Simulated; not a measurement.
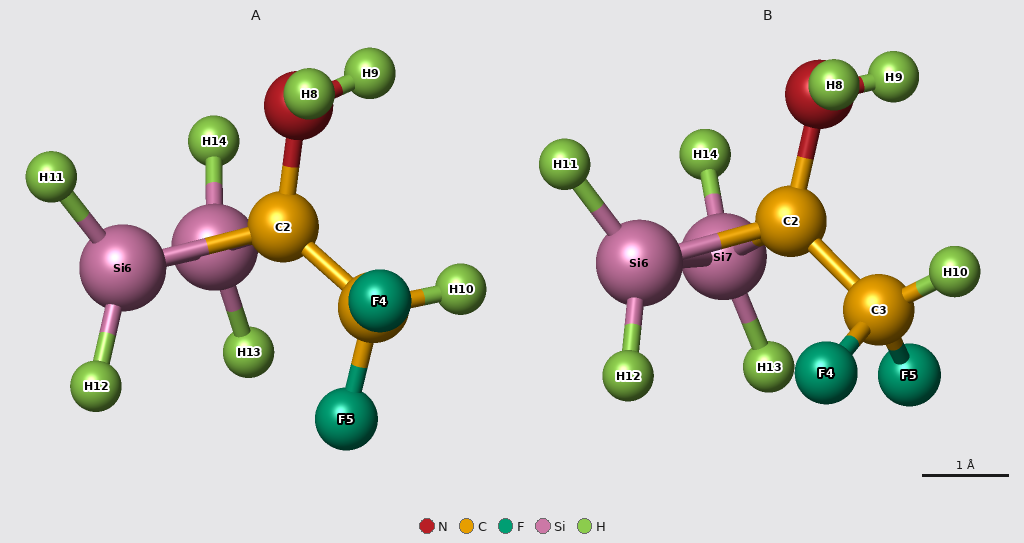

Two geometries of C2H7F2NSi2, drawn at one scale. One is the start of a relaxation, the other its converged end. Style: ball-and-stick. Shown at a tilt.

These are results of RKS PBE/6-31G* in the program, not measurements. Set-up: no spin polarisation; force threshold 0.015 eV/Å; at most 40 steps.

Which of the two is the end point?

Structure A is the relaxed one. The run was meant to prepare an end point of a later path (torsion) calculation, from a guessed geometry; whether the relaxed structure still is that end point isn't judged here. Over 14 accepted moves (15 points after the start) the energy falls by 0.930 eV. The largest force component goes from 4.3 to 0.0091 eV/Å. The line search rejected the trial step at point 14 of the run, counted from 0. An F atom moves most after the best rigid fit: 1.24 Å. By element the largest moves are F 1.24 Å, H 0.86 Å, N 0.23 Å, Si 0.15 Å, C 0.10 Å. Among the contacts that change: C–N 1.530 → 1.457 Å, C–Si 1.877 → 1.949 Å, H–N 0.964 → 1.028 Å, C–F 1.326 → 1.383 Å. Among the angles between lasting bonds that change: H–Si–H 124.6° → 113.5°, C–Si–H 109.7° → 116.8°, C–C–Si 114.1° → 121.1°. Among other motions, torsion angles change about C–C by about 60°.

Time and hardware: the PBE/6-31G* relaxation behind this (14 atoms in its input) needed 70 s of wall time on 2 threads of Arm Neoverse V1, with a peak memory of 0.18 GiB. Command: `dft run input.yaml --threads 2 --pin off --max-ram 3072MiB --backend cpu --events-out ev --progress --plain --runs-dir out`. The host was shared, so the time is rough. The program was a development build.
